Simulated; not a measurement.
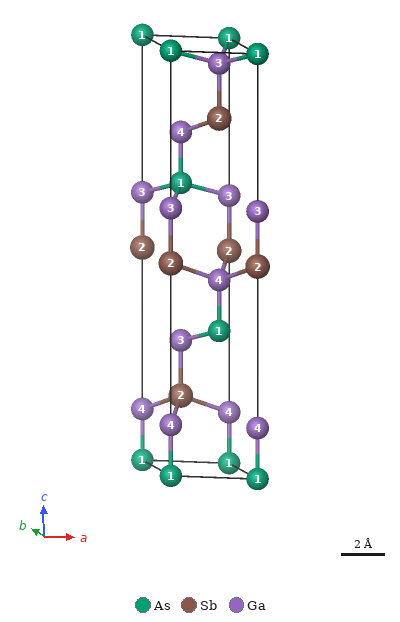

The structure as given in the input (ball-and-stick view of the cell 3 times as large as that of the calculation, set on its symmetry axes, seen slightly off an axis; atoms are numbered from 1 in the order of the input). An atom can appear more than once, as a periodic image.

## Ga$_{2}$SbAs: molecular dynamics (part 1 of 2)

The run: molecular dynamics of Ga$_{2}$SbAs (4 atoms in the cell). Method and program: DFT, r2SCAN, plane waves, PAW, no spin polarisation.

The structure was built on a prototype by a generator; it need not be a known phase. The geometry comes from this level: r2SCAN. It belongs to a series of runs on one base structure; here: NVT, Langevin thermostat at 1300 K. Figures and captions count atoms from 1; the log counts them from 0 in places.

## The input
```yaml
crystal:
  lattice:
    - [2.0903020111, 1.2068364288, 6.821454356]
    - [-2.0903020111, 1.2068364288, 6.821454356]
    - [0.0, -2.4136728575, 6.821454356]
  atoms:
    - { symbol: As, position: [0.0001419711, 0.0001419711, 0.0001419711] }
    - { symbol: Sb, position: [0.5000814181, 0.5000814181, 0.5000814181] }
    - { symbol: Ga, position: [0.6297570187, 0.6297570187, 0.6297570187] }
    - { symbol: Ga, position: [0.1200195919, 0.1200195919, 0.1200195919] }
kpoints:
  mp_grid: { grid: [4, 4, 4] }
hamiltonian:
  xc: r2scan
scf:
  occupations: { method: fermi_dirac, width: 0.112 }
md:
  ensemble: nvt_langevin
  temperature: 1300
  timestep: 1.0
  n_steps: 40
  initial_velocities: maxwell_boltzmann
  seed: 9943
```

Launched with:
```bash
dft run input.yaml --threads 4 --pin off --max-ram 3686MiB --backend cpu --events-out ev --progress --plain --runs-dir out
```

## Log
```
Warning: md: disabling space-group detection — thermal motion breaks the input geometry's symmetry, so no spatial operation reduces the k-mesh or symmetrises the density; time reversal is kept, so that k and −k are solved as one point where they differ and the mesh holds both, and exact exchange and, on two spinor components, a DFT+U term hold to it where the run has them: on two components no moment then forms, and a state that bears one, which a typed moment (crystal.atoms[].spin; refused beside efield: under a hybrid functional) reaches, can lie lower, under hf by electronvolts; crystal.symmetry.detect: false (a key that needs symmetry detection or time reversal refuses this as the deck is read) with time_reversal: false beside it drops time reversal too
basis.fft_grid_basis auto: the FFT boxes are laid along the combinations [[1, 0, -1], [0, 1, -1], [0, 0, 1]] of the cell's own vectors, 4.181, 4.181 and 7.236 Å long. The dense box has 32×32×54 points. Along the cell's own vectors, as sized, it would have 54×54×54, 2.85 times as many. Of the 6 symmetry operations that the crystal satisfies within crystal.symmetry.tolerance (time reversal apart; of a slab, those that keep its plane) the dense box along the cell's own vectors carries 6, and the one as laid loses 4 of those. basis.fft_grid_basis: typed keeps the cell's own vectors: state it where this run's energies or levels are differenced outside the engine with another run's, or held beside a run that keeps those vectors.
Engine: dft, aarch64-unknown-linux-gnu
Pseudopotentials: kind: paw
Pseudopotential: As, paw, valence charge 15, recommended cutoff 500 eV (meta_gga), As.paw
Pseudopotential: Sb, paw, valence charge 15, recommended cutoff 500 eV (meta_gga), Sb.paw
Pseudopotential: Ga, paw, valence charge 13, recommended cutoff 500 eV (meta_gga), Ga.paw
Functional definition: r2SCAN
  parameter k0 = 0.174
  parameter k1 = 0.065
  parameter a1 = 4.9479
  exchange = r2scan_x(k0 = k0, k1 = k1, a1 = a1)
  correlation = r2scan_c
Crystal: 4 atoms, lattice volume = 103.249 Å³
Basis set: ecut = 500 eV, 2671 PW (Γ), FFT grids on a1−a3, a2−a3, a3, exchange–correlation on 128×128×216 points (64 copies of the dense FFT grid, shifted against one another)
Bands: 34, of which v1, the nominal top of the filled ones, is band 28 counted from 1 (27 counted from 0)
Symmetry: 1 space group operations
k-points: 36 of 64 (time reversal used)
Non-local potential: As, projectors of the file, l = 0: 2, l = 1: 2, l = 2: 3, l = 3: 1
Non-local potential: Sb, projectors of the file, l = 0: 2, l = 1: 2, l = 2: 2, l = 3: 2
Non-local potential: Ga, projectors of the file, l = 0: 2, l = 1: 2, l = 2: 3, l = 3: 1
PAW form: soft (Blöchl's): semilocal exchange-correlation on the pseudo side does not see the compensation charge
PAW frozen core: As, regenerated for the run's functional (the file was generated under x = pbe(κ = 0.804, μ = 0.2195149727645171), c = pbe(β = 0.06672455060314922))
PAW frozen core: Sb, regenerated for the run's functional (the file was generated under x = pbe(κ = 0.804, μ = 0.2195149727645171), c = pbe(β = 0.06672455060314922))
PAW frozen core: Ga, regenerated for the run's functional (the file was generated under x = pbe(κ = 0.804, μ = 0.2195149727645171), c = pbe(β = 0.06672455060314922))
PAW one-centre angular grid: As, 590 points (default); XC on 160 Gauss nodes
PAW one-centre angular grid: Sb, 590 points (default); XC on 160 Gauss nodes
PAW one-centre angular grid: Ga, 590 points (default); XC on 160 Gauss nodes
Initial density: superposition of atomic densities (neutral atoms: chi_scale 0, normalization atom), corrected by the library's trained network
Initial wavefunctions: pseudopotential atomic-orbital guess
Functional: x = r2scan, c = r2scan; τ floored in thin density (d = 2e-4 eV/Å³)
SCF iter   1: F=—  HF=-18945.278324 eV  |F-HF|=—  |Δ(HF+E_count)|=         —  Δρ=8.16e-3  dr2=2.59e-2  dr2_τ=7.57e-3  ethr=1.77e-3  ⟨swp⟩=6.3  Hψ=4971  notcnv=0
preconditioner: auto → Resta (q_TF=auto, 2.464 Å⁻¹)  ε∞=3.1  [insulator: Δε(μ)=0.370 eV  Ē_g=14.988 eV  σ=0.112 eV  W_gap=0.58  n_scr=28 (ndim 8)  ℏωp=21.9 eV  f_vac=0.090  D(μ)=0.29/eV (n_scr^D=0)  ε∞_Penn≈3.1]
SCF iter   2: F=—  HF=-18945.296983 eV  |F-HF|=—  |Δ(HF+E_count)|=   1.87e-2  Δρ=2.28e-3  dr2=2.77e-3  dr2_τ=8.19e-5  ethr=4.63e-5  ⟨swp⟩=2.0  Hψ=2733  notcnv=0  defer=3
SCF iter   3: F=—  HF=-18945.296752 eV  |F-HF|=—  |Δ(HF+E_count)|=   2.32e-4  Δρ=1.85e-3  dr2=1.40e-3  dr2_τ=1.46e-5  ethr=4.94e-6  ⟨swp⟩=2.0  Hψ=1645  notcnv=0  defer=3
SCF iter   4: F=—  HF=-18945.297031 eV  |F-HF|=—  |Δ(HF+E_count)|=   2.79e-4  Δρ=4.99e-4  dr2=1.17e-4  dr2_τ=2.20e-6  ethr=2.51e-6  ⟨swp⟩=2.6  Hψ=2141  notcnv=0  defer=3
SCF iter   5: F=—  HF=-18945.297032 eV  |F-HF|=—  |Δ(HF+E_count)|=   1.40e-6  Δρ=1.10e-4  dr2=7.91e-6  dr2_τ=2.04e-7  ethr=2.09e-7  ⟨swp⟩=2.0  Hψ=2227  notcnv=0  defer=3
SCF iter   6: F=—  HF=-18945.297035 eV  |F-HF|=—  |Δ(HF+E_count)|=   2.19e-6  Δρ=3.31e-5  dr2=1.13e-6  dr2_τ=1.65e-8  ethr=1.41e-8  ⟨swp⟩=2.0  Hψ=1690  notcnv=0  defer=3
SCF iter   7: F=—  HF=-18945.297042 eV  |F-HF|=—  |Δ(HF+E_count)|=   7.11e-6  Δρ=1.11e-5  dr2=1.69e-7  dr2_τ=1.77e-9  ethr=2.01e-9  ⟨swp⟩=2.0  Hψ=1873  notcnv=0  defer=3
SCF iter   8: F=—  HF=-18945.297042 eV  |F-HF|=—  |Δ(HF+E_count)|=   1.32e-8  Δρ=4.55e-6  dr2=2.86e-8  dr2_τ=2.73e-10  ethr=3.02e-10  ⟨swp⟩=2.0  Hψ=1871  notcnv=0  defer=3
SCF iter   9: F=-18945.297042 eV  HF=-18945.297042 eV  |F-HF|=5.75e-10  |Δ(HF+E_count)|=   9.05e-9  Δρ=1.37e-6  dr2=2.31e-9  dr2_τ=3.44e-11  ethr=7.14e-12  ⟨swp⟩=3.2  Hψ=5131  notcnv=0
SCF 1 converged in 9 iterations: F = -18945.297042 eV  dr2 = 2.31e-9
  greatest PAW one-centre occupation: 0.999 electrons in one spin orbital (limit 2), on the As atom at site 0 (counted from 0), in its partial waves of l = 2
md step     0: t =     0.00 fs  T =   975.0 K  F+E_penalty+E_count = -18945.29704172 eV  E_kin = 0.504114 eV  (9 SCF iters)
Initial density: handed on by an earlier stage of this run
Initial wavefunctions: those handed on with the density
iter 1 solved again at ethr=2.49e-7 eV; its pass at ethr=3.10e-3 eV (dr2=1.39e-4 eV) is discarded
SCF iter   1: F=—  HF=-18945.295585 eV  |F-HF|=—  |Δ(HF+E_count)|=         —  Δρ=5.53e-4  dr2=1.35e-4  dr2_τ=6.51e-4  ethr=2.49e-7  ⟨swp⟩=2.0  Hψ=6710  notcnv=0
preconditioner: auto → Resta (q_TF=auto, 2.464 Å⁻¹)  ε∞=3.2  [insulator: Δε(μ)=0.370 eV  Ē_g=14.857 eV  σ=0.112 eV  W_gap=0.57  n_scr=28 (ndim 8)  ℏωp=21.9 eV  f_vac=0.090  D(μ)=0.29/eV (n_scr^D=0)  ε∞_Penn≈3.2]
SCF iter   2: F=—  HF=-18945.296371 eV  |F-HF|=—  |Δ(HF+E_count)|=   7.86e-4  Δρ=3.07e-4  dr2=3.57e-5  dr2_τ=5.68e-7  ethr=2.42e-7  ⟨swp⟩=2.0  Hψ=1882  notcnv=0
SCF iter   3: F=—  HF=-18945.296382 eV  |F-HF|=—  |Δ(HF+E_count)|=   1.09e-5  Δρ=1.02e-4  dr2=5.80e-6  dr2_τ=6.55e-8  ethr=6.38e-8  ⟨swp⟩=2.0  Hψ=1873  notcnv=0
SCF iter   4: F=—  HF=-18945.296386 eV  |F-HF|=—  |Δ(HF+E_count)|=   3.41e-6  Δρ=1.56e-5  dr2=2.68e-7  dr2_τ=3.60e-9  ethr=1.04e-8  ⟨swp⟩=2.4  Hψ=2017  notcnv=0
SCF iter   5: F=—  HF=-18945.296389 eV  |F-HF|=—  |Δ(HF+E_count)|=   3.26e-6  Δρ=7.45e-6  dr2=5.39e-8  dr2_τ=6.34e-10  ethr=4.78e-10  ⟨swp⟩=2.0  Hψ=2233  notcnv=0
SCF iter   6: F=—  HF=-18945.296389 eV  |F-HF|=—  |Δ(HF+E_count)|=   3.18e-8  Δρ=2.14e-6  dr2=4.97e-9  dr2_τ=9.82e-11  ethr=9.62e-11  ⟨swp⟩=2.0  Hψ=2236  notcnv=0
SCF iter   7: F=-18945.296389 eV  HF=-18945.296389 eV  |F-HF|=3.78e-10  |Δ(HF+E_count)|=   5.71e-9  Δρ=7.88e-7  dr2=5.80e-10  dr2_τ=1.82e-11  ethr=7.14e-12  ⟨swp⟩=4.3  Hψ=4361  notcnv=0
SCF 2 converged in 7 iterations: F = -18945.296389 eV  dr2 = 5.80e-10
md step     1: t =     1.00 fs  T =   780.4 K  F+E_penalty+E_count = -18945.29638875 eV  E_kin = 0.403487 eV  (7 SCF iters)
[... from here on the SCF iterations and repeated set-up lines of each step are left out, up to the last step ...]
SCF 3 converged in 6 iterations: F = -18945.294645 eV  dr2 = 3.71e-9
md step     2: t =     2.00 fs  T =   864.2 K  F+E_penalty+E_count = -18945.29464519 eV  E_kin = 0.446800 eV  (6 SCF iters)
SCF 4 converged in 7 iterations: F = -18945.291619 eV  dr2 = 7.81e-10
md step     3: t =     3.00 fs  T =   869.6 K  F+E_penalty+E_count = -18945.29161940 eV  E_kin = 0.449615 eV  (7 SCF iters)
SCF 5 converged in 7 iterations: F = -18945.286928 eV  dr2 = 1.01e-9
md step     4: t =     4.00 fs  T =  1086.0 K  F+E_penalty+E_count = -18945.28692775 eV  E_kin = 0.561508 eV  (7 SCF iters)
SCF 6 converged in 5 iterations: F = -18945.280321 eV  dr2 = 1.91e-9
md step     5: t =     5.00 fs  T =  1114.7 K  F+E_penalty+E_count = -18945.28032077 eV  E_kin = 0.576325 eV  (5 SCF iters)
SCF 7 converged in 5 iterations: F = -18945.272462 eV  dr2 = 1.75e-9
md step     6: t =     6.00 fs  T =   992.2 K  F+E_penalty+E_count = -18945.27246151 eV  E_kin = 0.513020 eV  (5 SCF iters)
SCF 8 converged in 5 iterations: F = -18945.263450 eV  dr2 = 2.82e-9
md step     7: t =     7.00 fs  T =   981.5 K  F+E_penalty+E_count = -18945.26344991 eV  E_kin = 0.507494 eV  (5 SCF iters)
SCF 9 converged in 5 iterations: F = -18945.252776 eV  dr2 = 2.57e-9
md step     8: t =     8.00 fs  T =  1006.0 K  F+E_penalty+E_count = -18945.25277649 eV  E_kin = 0.520163 eV  (5 SCF iters)
SCF 10 converged in 6 iterations: F = -18945.240340 eV  dr2 = 1.55e-9
md step     9: t =     9.00 fs  T =  1118.4 K  F+E_penalty+E_count = -18945.24033964 eV  E_kin = 0.578258 eV  (6 SCF iters)
SCF 11 converged in 8 iterations: F = -18945.226426 eV  dr2 = 2.96e-9
md step    10: t =    10.00 fs  T =  1052.7 K  F+E_penalty+E_count = -18945.22642613 eV  E_kin = 0.544262 eV  (8 SCF iters)
SCF 12 converged in 5 iterations: F = -18945.211380 eV  dr2 = 1.79e-9
md step    11: t =    11.00 fs  T =  1028.3 K  F+E_penalty+E_count = -18945.21137971 eV  E_kin = 0.531677 eV  (5 SCF iters)
SCF 13 converged in 6 iterations: F = -18945.195022 eV  dr2 = 2.16e-9
md step    12: t =    12.00 fs  T =   976.1 K  F+E_penalty+E_count = -18945.19502245 eV  E_kin = 0.504690 eV  (6 SCF iters)
SCF 14 converged in 6 iterations: F = -18945.176772 eV  dr2 = 1.67e-9
md step    13: t =    13.00 fs  T =  1013.5 K  F+E_penalty+E_count = -18945.17677207 eV  E_kin = 0.524014 eV  (6 SCF iters)
SCF 15 converged in 6 iterations: F = -18945.156777 eV  dr2 = 1.29e-9
md step    14: t =    14.00 fs  T =   978.8 K  F+E_penalty+E_count = -18945.15677692 eV  E_kin = 0.506082 eV  (6 SCF iters)
SCF 16 converged in 5 iterations: F = -18945.136131 eV  dr2 = 1.26e-9
md step    15: t =    15.00 fs  T =   871.8 K  F+E_penalty+E_count = -18945.13613071 eV  E_kin = 0.450775 eV  (5 SCF iters)
SCF 17 converged in 5 iterations: F = -18945.115433 eV  dr2 = 1.98e-9
md step    16: t =    16.00 fs  T =   755.6 K  F+E_penalty+E_count = -18945.11543327 eV  E_kin = 0.390654 eV  (5 SCF iters)
SCF 18 converged in 5 iterations: F = -18945.094893 eV  dr2 = 3.82e-9
md step    17: t =    17.00 fs  T =   674.6 K  F+E_penalty+E_count = -18945.09489307 eV  E_kin = 0.348795 eV  (5 SCF iters)
SCF 19 converged in 5 iterations: F = -18945.075434 eV  dr2 = 2.03e-9
md step    18: t =    18.00 fs  T =   604.4 K  F+E_penalty+E_count = -18945.07543436 eV  E_kin = 0.312524 eV  (5 SCF iters)
SCF 20 converged in 6 iterations: F = -18945.056838 eV  dr2 = 1.09e-9
md step    19: t =    19.00 fs  T =   549.7 K  F+E_penalty+E_count = -18945.05683822 eV  E_kin = 0.284229 eV  (6 SCF iters)
SCF 21 converged in 9 iterations: F = -18945.038041 eV  dr2 = 7.29e-10
md step    20: t =    20.00 fs  T =   552.5 K  F+E_penalty+E_count = -18945.03804087 eV  E_kin = 0.285647 eV  (9 SCF iters)
SCF 22 converged in 4 iterations: F = -18945.019582 eV  dr2 = 3.00e-9
md step    21: t =    21.00 fs  T =   467.4 K  F+E_penalty+E_count = -18945.01958170 eV  E_kin = 0.241679 eV  (4 SCF iters)
SCF 23 converged in 5 iterations: F = -18945.002771 eV  dr2 = 1.99e-9
md step    22: t =    22.00 fs  T =   438.7 K  F+E_penalty+E_count = -18945.00277079 eV  E_kin = 0.226804 eV  (5 SCF iters)
SCF 24 converged in 5 iterations: F = -18944.988447 eV  dr2 = 3.51e-9
md step    23: t =    23.00 fs  T =   361.6 K  F+E_penalty+E_count = -18944.98844703 eV  E_kin = 0.186980 eV  (5 SCF iters)
SCF 25 converged in 6 iterations: F = -18944.976553 eV  dr2 = 2.13e-9
md step    24: t =    24.00 fs  T =   308.1 K  F+E_penalty+E_count = -18944.97655315 eV  E_kin = 0.159316 eV  (6 SCF iters)
SCF 26 converged in 5 iterations: F = -18944.966370 eV  dr2 = 2.01e-9
md step    25: t =    25.00 fs  T =   269.2 K  F+E_penalty+E_count = -18944.96636992 eV  E_kin = 0.139207 eV  (5 SCF iters)
SCF 27 converged in 6 iterations: F = -18944.956819 eV  dr2 = 8.85e-10
md step    26: t =    26.00 fs  T =   275.0 K  F+E_penalty+E_count = -18944.95681934 eV  E_kin = 0.142196 eV  (6 SCF iters)
SCF 28 converged in 5 iterations: F = -18944.947249 eV  dr2 = 2.64e-9
md step    27: t =    27.00 fs  T =   275.0 K  F+E_penalty+E_count = -18944.94724942 eV  E_kin = 0.142186 eV  (5 SCF iters)
SCF 29 converged in 6 iterations: F = -18944.938960 eV  dr2 = 8.28e-10
md step    28: t =    28.00 fs  T =   244.7 K  F+E_penalty+E_count = -18944.93896044 eV  E_kin = 0.126494 eV  (6 SCF iters)
SCF 30 converged in 5 iterations: F = -18944.932630 eV  dr2 = 3.09e-9
md step    29: t =    29.00 fs  T =   202.8 K  F+E_penalty+E_count = -18944.93263041 eV  E_kin = 0.104867 eV  (5 SCF iters)
SCF 31 converged in 7 iterations: F = -18944.928728 eV  dr2 = 2.49e-9
md step    30: t =    30.00 fs  T =   243.9 K  F+E_penalty+E_count = -18944.92872796 eV  E_kin = 0.126082 eV  (7 SCF iters)
SCF 32 converged in 6 iterations: F = -18944.926108 eV  dr2 = 9.68e-10
md step    31: t =    31.00 fs  T =   223.7 K  F+E_penalty+E_count = -18944.92610830 eV  E_kin = 0.115646 eV  (6 SCF iters)
SCF 33 converged in 5 iterations: F = -18944.924275 eV  dr2 = 1.21e-9
md step    32: t =    32.00 fs  T =   209.8 K  F+E_penalty+E_count = -18944.92427526 eV  E_kin = 0.108456 eV  (5 SCF iters)
SCF 34 converged in 5 iterations: F = -18944.921717 eV  dr2 = 1.93e-9
md step    33: t =    33.00 fs  T =   309.1 K  F+E_penalty+E_count = -18944.92171686 eV  E_kin = 0.159812 eV  (5 SCF iters)
SCF 35 converged in 5 iterations: F = -18944.918135 eV  dr2 = 3.66e-9
md step    34: t =    34.00 fs  T =   361.0 K  F+E_penalty+E_count = -18944.91813514 eV  E_kin = 0.186635 eV  (5 SCF iters)
SCF 36 converged in 6 iterations: F = -18944.917281 eV  dr2 = 1.42e-9
md step    35: t =    35.00 fs  T =   296.6 K  F+E_penalty+E_count = -18944.91728144 eV  E_kin = 0.153376 eV  (6 SCF iters)
SCF 37 converged in 6 iterations: F = -18944.919999 eV  dr2 = 5.84e-10
md step    36: t =    36.00 fs  T =   470.1 K  F+E_penalty+E_count = -18944.91999910 eV  E_kin = 0.243048 eV  (6 SCF iters)
SCF 38 converged in 5 iterations: F = -18944.924329 eV  dr2 = 3.47e-9
md step    37: t =    37.00 fs  T =   422.1 K  F+E_penalty+E_count = -18944.92432909 eV  E_kin = 0.218243 eV  (5 SCF iters)
SCF 39 converged in 5 iterations: F = -18944.929906 eV  dr2 = 2.61e-9
md step    38: t =    38.00 fs  T =   388.6 K  F+E_penalty+E_count = -18944.92990619 eV  E_kin = 0.200903 eV  (5 SCF iters)
SCF 40 converged in 5 iterations: F = -18944.937145 eV  dr2 = 2.17e-9
md step    39: t =    39.00 fs  T =   470.0 K  F+E_penalty+E_count = -18944.93714520 eV  E_kin = 0.242987 eV  (5 SCF iters)
iter 1 solved again at ethr=1.44e-7 eV; its pass at ethr=3.10e-3 eV (dr2=8.09e-5 eV) is discarded
SCF iter   1: F=—  HF=-18944.944680 eV  |F-HF|=—  |Δ(HF+E_count)|=         —  Δρ=5.02e-4  dr2=1.24e-4  dr2_τ=3.63e-4  ethr=1.44e-7  ⟨swp⟩=3.2  Hψ=6668  notcnv=0
preconditioner: auto → Kerker (q_TF=auto, 2.464 Å⁻¹)  [metal: Δε(μ)=0.118 eV  Ē_g=14.845 eV  σ=0.112 eV  W_gap=0.25  n_scr=28 (ndim 8)  ℏωp=21.9 eV  f_vac=0.087  D(μ)=0.45/eV (n_scr^D=0)]
SCF iter   2: F=—  HF=-18944.945236 eV  |F-HF|=—  |Δ(HF+E_count)|=   5.56e-4  Δρ=2.85e-4  dr2=2.79e-5  dr2_τ=3.01e-7  ethr=1.44e-7  ⟨swp⟩=2.6  Hψ=1908  notcnv=0
SCF iter   3: F=—  HF=-18944.945243 eV  |F-HF|=—  |Δ(HF+E_count)|=   7.48e-6  Δρ=7.17e-5  dr2=5.05e-6  dr2_τ=5.28e-8  ethr=4.97e-8  ⟨swp⟩=2.0  Hψ=1595  notcnv=0
SCF iter   4: F=—  HF=-18944.945247 eV  |F-HF|=—  |Δ(HF+E_count)|=   4.43e-6  Δρ=2.40e-5  dr2=1.14e-6  dr2_τ=5.38e-9  ethr=9.03e-9  ⟨swp⟩=2.4  Hψ=2200  notcnv=0
SCF iter   5: F=—  HF=-18944.945247 eV  |F-HF|=—  |Δ(HF+E_count)|=   4.85e-9  Δρ=1.32e-5  dr2=5.01e-7  dr2_τ=2.36e-9  ethr=2.04e-9  ⟨swp⟩=2.0  Hψ=2106  notcnv=0
SCF iter   6: F=—  HF=-18944.945247 eV  |F-HF|=—  |Δ(HF+E_count)|=   1.72e-8  Δρ=5.24e-6  dr2=7.81e-8  dr2_τ=5.20e-10  ethr=8.95e-10  ⟨swp⟩=2.0  Hψ=1694  notcnv=0
SCF iter   7: F=—  HF=-18944.945247 eV  |F-HF|=—  |Δ(HF+E_count)|=   1.41e-8  Δρ=3.47e-6  dr2=2.26e-8  dr2_τ=1.32e-10  ethr=1.40e-10  ⟨swp⟩=2.0  Hψ=2232  notcnv=0
SCF iter   8: F=—  HF=-18944.945247 eV  |F-HF|=—  |Δ(HF+E_count)|=   7.31e-9  Δρ=1.76e-6  dr2=6.54e-9  dr2_τ=3.21e-11  ethr=4.04e-11  ⟨swp⟩=2.0  Hψ=2232  notcnv=0
SCF iter   9: F=-18944.945247 eV  HF=-18944.945247 eV  |F-HF|=2.55e-10  |Δ(HF+E_count)|=   1.09e-9  Δρ=6.10e-7  dr2=1.06e-9  dr2_τ=6.82e-12  ethr=7.14e-12  ⟨swp⟩=4.4  Hψ=3850  notcnv=0
SCF 41 converged in 9 iterations: F = -18944.945247 eV  dr2 = 1.06e-9
md step    40: t =    40.00 fs  T =   488.9 K  F+E_penalty+E_count = -18944.94524748 eV  E_kin = 0.252765 eV  (9 SCF iters)
iter 1 solved again at ethr=1.90e-12 eV; its pass at ethr=3.10e-3 eV (dr2=1.06e-9 eV) is discarded
SCF iter   1: F=—  HF=-18944.945247 eV  |F-HF|=—  |Δ(HF+E_count)|=         —  Δρ=6.10e-7  dr2=1.06e-9  dr2_τ=6.83e-12  ethr=1.90e-12  ⟨swp⟩=1.4  Hψ=4764  notcnv=0
preconditioner: auto → Kerker (q_TF=auto, 2.464 Å⁻¹)  [metal: Δε(μ)=0.120 eV  Ē_g=14.845 eV  σ=0.112 eV  W_gap=0.25  n_scr=28 (ndim 8)  ℏωp=21.9 eV  f_vac=0.087  D(μ)=0.45/eV (n_scr^D=0)]
SCF iter   2: F=-18944.945247 eV  HF=-18944.945247 eV  |F-HF|=1.53e-10  |Δ(HF+E_count)|=  3.64e-11  Δρ=4.59e-7  dr2=6.70e-10  dr2_τ=1.61e-12  ethr=1.89e-12  ⟨swp⟩=3.0  Hψ=3388  notcnv=0
SCF 42 converged in 2 iterations: F = -18944.945247 eV  dr2 = 6.70e-10
```

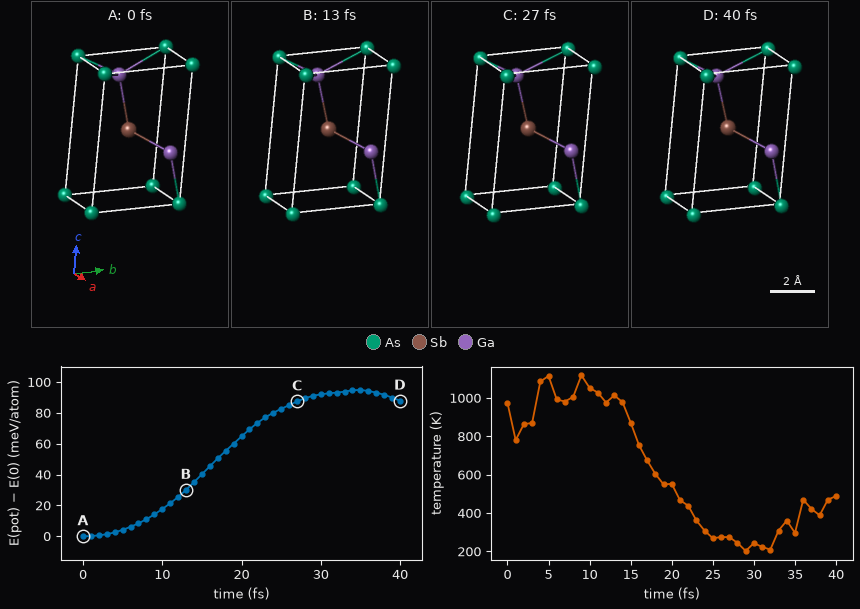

Frames of the molecular dynamics (ball-and-stick, reduced simulation cell, seen slightly off an axis) above the curves, on which the letters mark them. The trajectory kept here has 41 frames over 40 fs. The temperature starts at 975 K, ranges from 203 to 1118 K and averages 347 K over the second half. The potential energy ends 87.9 meV/atom above its first value. With the common drift removed, the root-mean-square displacement is 0.13 Å.

```
SCF converged after 2 iterations
Free energy (F): -18944.945247 eV
Harris-Foulkes:  -18944.945247 eV  (|F-HF|=1.53e-10)
Internal energy: -18944.927065 eV  (E = F + TS)
E sigma→0 (E₀):  -18944.936156 eV
Entropy (-TS):   -0.018182 eV (-4.546 meV/atom)
Fermi energy:    7.946288 eV
--- Per-component energies (eV) ---
  E_band       = -618.871241
  E_kinetic    = 540.303033
  E_local      = -7908.037558  (includes V_loc(G=0)·N_el)
  E_nonlocal   = 547.500987
  E_hartree    = 3814.024022
  E_xc         = -325.759099
  E_vxc        = -305.454069  (∫ρ·V_xc dr)
  E_paw        = -10458.508897  (= ΣΔE_a)
  E_vpaw       = -1138.840889  (= ΣTr[D̂ρ^β])
  E_aug_tail   = -0.000090  (compensation charges beyond the density's cutoff)
  E_vtau       = 17.609194  (kinetic-family band-sum trace: ∫τ·v_τ [+ j·A + Jᵃ·Aᵃ] dr)
  E_ewald      = -5152.191954
  E_core_change = -2.257510  (= ΣΔE_core)
  E_smearing   = -0.018182  (= −TS)
  E_closure    = 0.000000  (closes the sum)
  Σ components = -18944.945247   (vs F -18944.945247, Δ=0.00e0)
```

Run time: the r2SCAN dynamics run behind this (4 atoms in its input) needed 4.3 min of wall time on 4 threads of Arm Neoverse V1, with a peak memory of 0.73 GiB. The host was shared, and the program was a development build.
